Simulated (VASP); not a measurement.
# A vacancy on the Cu site in Cu

How easily does a vacancy on the Cu site form in Cu? The host is relaxed first, then a supercell is run with and without the defect.

Program: VASP 6.6.1. Level of theory: PBEsol; plane waves and PAW (Cu). Results are calculated unless marked as measured.

## 1. The host crystal

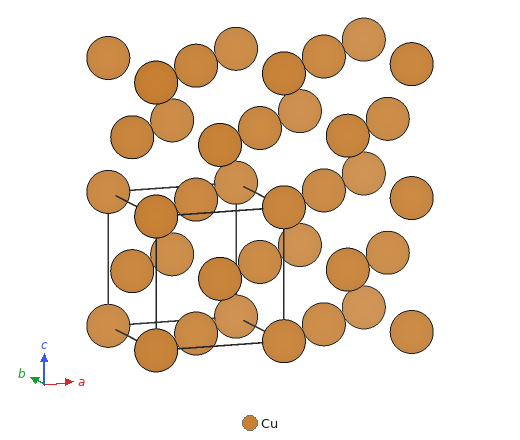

The starting structure, seen slightly off an axis (copper orange). 2×1×2 cells are drawn. This picture shows the conventional cell, with its axes. Some periodic images of atoms are drawn too.

As a file:

```xyz
1
Lattice="0.0000 1.8050 1.8050 1.8050 0.0000 1.8050 1.8050 1.8050 0.0000" Properties=species:S:1:pos:R:3 pbc="T T T"
Cu    0.0000    0.0000    0.0000
```

## 2. Relaxing the host crystal

The later steps need the crystal at this functional's own lattice; a raised cutoff keeps the stress reliable while the cell changes.

INCAR reads:

```
SYSTEM = Cu
PREC = Accurate
ENCUT = 390
EDIFF = 1E-06
NELM = 120
ISMEAR = 1
SIGMA = 0.15
LREAL = .FALSE.
ALGO = Normal
GGA = PS
NBANDS = 11
LASPH = .TRUE.
LORBIT = 11
LWAVE = .FALSE.
LCHARG = .FALSE.
KPAR = 8
IBRION = 2
NSW = 40
ISIF = 3
EDIFFG = -0.02
POTIM = 0.4
```

POSCAR reads:

```
Cu
1.0
    0.0000000000      1.8050000000      1.8050000000
    1.8050000000      0.0000000000      1.8050000000
    1.8050000000      1.8050000000      0.0000000000
Cu
1
Direct
    0.0000000000      0.0000000000      0.0000000000
```

KPOINTS reads:

```
Automatic mesh
0
Gamma
16 16 16
0 0 0
```

PAW data sets: Cu (PBE family, release 64).

The run is started by

```sh
$ mpirun -np 8 vasp_std
```

The program printed:

```text
[banner, memory and clock lines left out]
running    8 mpi-ranks, on    1 nodes
 distrk:  each k-point on    1 cores,    8 groups
 distr:  one band on    1 cores,    1 groups

 POSCAR found type information on POSCAR Cu
 POSCAR found :  1 types and       1 ions
|                                                                             |
|           W    W    AA    RRRRR   N    N  II  N    N   GGGG   !!!           |
|           W    W   A  A   R    R  NN   N  II  NN   N  G    G  !!!           |
|           W    W  A    A  R    R  N N  N  II  N N  N  G       !!!           |
|           W WW W  AAAAAA  RRRRR   N  N N  II  N  N N  G  GGG   !            |
|           WW  WW  A    A  R   R   N   NN  II  N   NN  G    G                |
|           W    W  A    A  R    R  N    N  II  N    N   GGGG   !!!           |
|                                                                             |
|     For optimal performance we recommend to set                             |
|       NCORE = 2 up to number-of-cores-per-socket                            |
|     NCORE specifies how many cores store one orbital (NPAR=cpu/NCORE).      |
|     This setting can greatly improve the performance of VASP for DFT.       |
|     The default, NCORE=1 might be grossly inefficient on modern             |
|     multi-core architectures or massively parallel machines. Do your        |
|     Unfortunately you need to use the default for GW and RPA                |
|     calculations (for HF NCORE is supported but not extensively tested      |
|     yet).                                                                   |
|                                                                             |

|                                                                             |
|               ----> ADVICE to this user running VASP <----                  |
|                                                                             |
|     You enforced a specific xc type in the INCAR file but a different       |
|     [... a line on the potential file left out ...]
|     I HOPE YOU KNOW WHAT YOU ARE DOING!                                     |
|                                                                             |

 LDA part: xc-table for (Slater+PW92), standard interpolation
 POSCAR, INCAR and KPOINTS ok, starting setup
 FFT: planning ... GRIDC
 FFT: planning ... GRID_SOFT
 FFT: planning ... GRID
 WAVECAR not read
 entering main loop
       N       E                     dE             d eps       ncg     rms          rms(c)
DAV:   1     0.340804578444E+02    0.34080E+02   -0.45942E+03  3505   0.136E+03
DAV:   2    -0.458405292474E+01   -0.38665E+02   -0.35831E+02  3259   0.181E+02
DAV:   3    -0.537868416631E+01   -0.79463E+00   -0.78943E+00  3616   0.325E+01
DAV:   4    -0.538322006424E+01   -0.45359E-02   -0.45355E-02  3553   0.215E+00
DAV:   5    -0.538326872071E+01   -0.48656E-04   -0.48655E-04  3603   0.226E-01    0.837E+00
DAV:   6    -0.476963436671E+01    0.61363E+00   -0.18426E+01  3687   0.856E+01    0.439E+00
DAV:   7    -0.431667086368E+01    0.45296E+00   -0.28701E+00  3685   0.336E+01    0.541E-01
DAV:   8    -0.430563215933E+01    0.11039E-01   -0.69486E-03  3722   0.152E+00    0.350E-01
DAV:   9    -0.430343679130E+01    0.21954E-02   -0.13111E-02  3716   0.206E+00    0.280E-02
DAV:  10    -0.430344009518E+01   -0.33039E-05   -0.53386E-05  4698   0.131E-01    0.616E-03
DAV:  11    -0.430344127252E+01   -0.11773E-05   -0.50775E-07  2325   0.137E-02    0.486E-04
DAV:  12    -0.430344125213E+01    0.20399E-07   -0.62199E-08  1802   0.299E-03
   1 F= -.43034413E+01 E0= -.43034364E+01  d E =-.430344E+01
 curvature:   0.00 expect dE= 0.000E+00 dE for cont linesearch  0.000E+00
 trial: gam= 0.00000 g(F)=  0.131E-62 g(S)=  0.210E-01 ort = 0.000E+00 (trialstep = 0.100E+01)
 search vector abs. value=  0.210E-01
 bond charge predicted
       N       E                     dE             d eps       ncg     rms          rms(c)
DAV:   1    -0.491650803607E+01   -0.61307E+00   -0.97449E+00  3736   0.663E+01    0.659E+00
DAV:   2    -0.454139765985E+01    0.37511E+00   -0.89455E+00  3643   0.594E+01    0.276E+00
DAV:   3    -0.432518455945E+01    0.21621E+00   -0.13486E+00  3658   0.233E+01    0.815E-01
DAV:   4    -0.431172759468E+01    0.13457E-01   -0.10006E-02  3573   0.127E+00    0.114E-01
DAV:   5    -0.431122721581E+01    0.50038E-03   -0.33058E-03  3722   0.117E+00    0.341E-02
DAV:   6    -0.431120975823E+01    0.17458E-04   -0.46737E-05  4501   0.115E-01    0.631E-03
DAV:   7    -0.431120844492E+01    0.13133E-05   -0.25587E-06  2145   0.278E-02    0.639E-04
DAV:   8    -0.431120855703E+01   -0.11212E-06   -0.93505E-08  1700   0.448E-03
   2 F= -.43112086E+01 E0= -.43112241E+01  d E =-.776730E-02
 trial-energy change:   -0.007767  1 .order   -0.007245   -0.020951    0.006461
 step:   0.7837(harm=  0.7643)  dis= 0.00000  next Energy=    -4.311902 (dE=-0.846E-02)
 bond charge predicted
       N       E                     dE             d eps       ncg     rms          rms(c)
DAV:   1    -0.433926919132E+01   -0.28061E-01   -0.46762E-01  3730   0.155E+01    0.136E+00
DAV:   2    -0.432052131108E+01    0.18748E-01   -0.35859E-01  3637   0.117E+01    0.520E-01
DAV:   3    -0.431265326105E+01    0.78681E-02   -0.54954E-02  3631   0.473E+00    0.194E-01
DAV:   4    -0.431189909784E+01    0.75416E-03   -0.10433E-03  3882   0.356E-01    0.108E-02
DAV:   5    -0.431190048144E+01   -0.13836E-05   -0.91588E-06  3708   0.453E-02    0.617E-03
DAV:   6    -0.431190073032E+01   -0.24888E-06   -0.14186E-06  2104   0.192E-02
   3 F= -.43119007E+01 E0= -.43119145E+01  d E =-.845948E-02
 curvature:  -0.38 expect dE=-0.667E-09 dE for cont linesearch -0.667E-09
 trial: gam=-0.00029 g(F)=  0.265E-62 g(S)=  0.176E-08 ort = 0.607E-05 (trialstep = 0.957E+00)
 search vector abs. value=  0.100E-09
 reached required accuracy - stopping structural energy minimisation
```

Elapsed: 5.4 s, on 8 MPI ranks of Intel Xeon 6975P-C (Granite Rapids), shared host; peak memory 0.91 GiB.

Lines that name or quote the potential files are left out of all logs, and their timing lines are given in words.

From OUTCAR (step 2):

```text
ion  position               nearest neighbor table
   1  0.000  0.000  0.000-

  LATTYP: Found a face centered cubic cell.
 ALAT       =     3.6100000000

 Subroutine GETGRP returns: Found 48 space group operations
 (whereof 48 operations were pure point group operations)

The static configuration has the point symmetry O_h .

 Found    145 irreducible k-points:

   k-points           NKPTS =    145   k-points in BZ     NKDIM =    145   number of bands    NBANDS=     11

   dimension x,y,z NGX =    16 NGY =   16 NGZ =   16
   dimension x,y,z NGXF=    32 NGYF=   32 NGZF=   32

   ENCUT  =  390.0 eV  28.66 Ry    5.35 a.u.   4.11  4.11  4.11*2*pi/ulx,y,z

   NELECT =      11.0000    total number of electrons

 k-points in reciprocal lattice and weights: Automatic mesh
   0.00000000  0.00000000  0.00000000       0.000
   0.06250000  0.00000000  0.00000000       0.002
   0.12500000  0.00000000  0.00000000       0.002
   0.18750000  0.00000000  0.00000000       0.002
   0.25000000  0.00000000  0.00000000       0.002
   0.31250000  0.00000000  0.00000000       0.002
   0.37500000  0.00000000  0.00000000       0.002
   0.43750000  0.00000000  0.00000000       0.002
   0.50000000  0.00000000  0.00000000       0.001
[...]
-0.31250000  0.50000000  0.18750000       0.003
  -0.25000000  0.50000000  0.25000000       0.001

 average (electrostatic) potential at core
       1 -63.1285

 E-fermi :   7.9007

 k-point     1 :       0.0000    0.0000    0.0000
  band No.  band energies     occupation
    ...
      2       4.7884      2.00000
      3       4.7884      2.00000
      4       4.7884      2.00000
      5       5.6776      2.00000
      6       5.6776      2.00000
      7      30.8702      0.00000
      8      33.8176      0.00000
      9      33.8177      0.00000
     10      33.8177      0.00000
     11      36.3373      0.00000

 k-point     2 :       0.0625    0.0000    0.0000
  band No.  band energies     occupation
    ...
      2       4.7556      2.00000
      3       4.8171      2.00000
      4       4.8171      2.00000
      5       5.6661      2.00000
      6       5.6661      2.00000
      7      30.0675      0.00000
      8      32.2079      0.00000
      9      33.3677      0.00000
     10      33.3677      0.00000
     11      36.9869      0.00000

 k-point     3 :       0.1250    0.0000    0.0000
  band No.  band energies     occupation
    ...
      2       4.6683      2.00000
      3       4.8881      2.00000
      4       4.8881      2.00000
      5       5.6453      2.00000
      6       5.6453      2.00000
      7      27.1908      0.00000
      8      31.5931      0.00000
      9      32.6012      0.00000
     10      32.6012      0.00000
     11      38.1945      0.00000

  Total       -0.0001232     -0.0001232     -0.0001232      0.0000000      0.0000000      0.0000000
  in kB       -0.0174472     -0.0174472     -0.0174472      0.0000000      0.0000000      0.0000000
  external PRESSURE =      -0.0174472 kB  Pullay stress =       0.0000000 kB

  energy-cutoff  :      390.00
  volume of cell :       11.31
      direct lattice vectors                 reciprocal lattice vectors
    -0.000000000  1.781776794  1.781776794    -0.280618763  0.280618763  0.280618763
     1.781776794  0.000000000  1.781776794     0.280618763 -0.280618763  0.280618763
     1.781776794  1.781776794 -0.000000000     0.280618763  0.280618763 -0.280618763

 POSITION                                       TOTAL-FORCE (eV/Angst)
 -----------------------------------------------------------------------------------
     -0.00000      0.00000      0.00000        -0.000000      0.000000      0.000000
 -----------------------------------------------------------------------------------
    total drift:                                0.000000     -0.000000     -0.000000

  FREE ENERGIE OF THE ION-ELECTRON SYSTEM (eV)
  ---------------------------------------------------
  free  energy   TOTEN  =        -4.3119007303 eV

  energy  without entropy=       -4.3119421484  energy(sigma->0) =       -4.31191454

 reached required accuracy - stopping structural energy minimisation

 total charge
# of ion       s       p       d       tot
------------------------------------------
    1        0.466   0.417   9.171  10.054

[... 3 further parts left out ...]
```

This run has no spin polarisation. Its electron count is odd, so without a moment it is a metal by construction. The PAW data sets were made with PBE, which is usual practice but a small mismatch for other functionals. The run keeps the 48 symmetry operations of its start, so it cannot find a distortion of lower symmetry.

Relaxation path:

```csv
step,energy less that of the first step (eV),largest force (eV/Å),pressure (GPa),volume (Å³)
1,0.0000,0.0000,-5.79,11.76
2,-0.0078,0.0000,1.88,11.19
3,-0.0085,0.0000,0.00,11.31
```

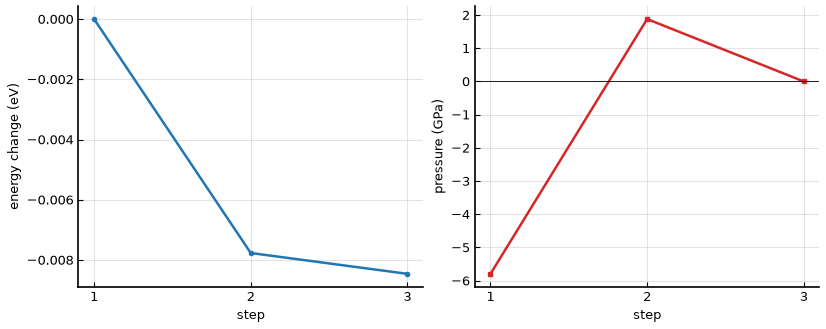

Energy and pressure along the relaxation.

```csv
"conventional cell, symmetrised",before,after,change
a (Å),3.610,3.564,-1.3 %
b (Å),3.610,3.564,-1.3 %
c (Å),3.610,3.564,-1.3 %
volume (Å³/atom),11.76,11.31,-3.8 %
```

The relaxed structure:

```
Cu
1.0
     0.00000    1.78178    1.78178
     1.78178    0.00000    1.78178
     1.78178    1.78178    0.00000
Cu
1
Cartesian
  0.0000 0.0000 0.0000
```

This step gave:

```yaml
electronic_cycles: 26
electrons: 11
free_energy_toten: -4.312 eV
fermi_energy: 7.901 eV
metallic: yes
```

The run ended after 3 ionic steps, 0.008 eV below its first step, once forces and stress met EDIFFG = -0.02.

(Part 1 of 3 ends here.)

[Lines on the potential files, build, host, timing and source positions are cut from VASP's logs without a mark.]

[Logs are printed without paths, hosts, clocks, repeated set-up lines and the standing remarks that a program may print on its own settings, such as how far it seeks lower states.]

[Hosts, paths, dates, database ids (printed as entryN), source tags and the programs' standing remarks are cut or masked in the printed files.]

[Runs that stopped without an error message from VASP are left out.]

[In band tables of VASP the shares of atoms and orbitals are scaled to a sum of 1 inside the atoms' spheres.]
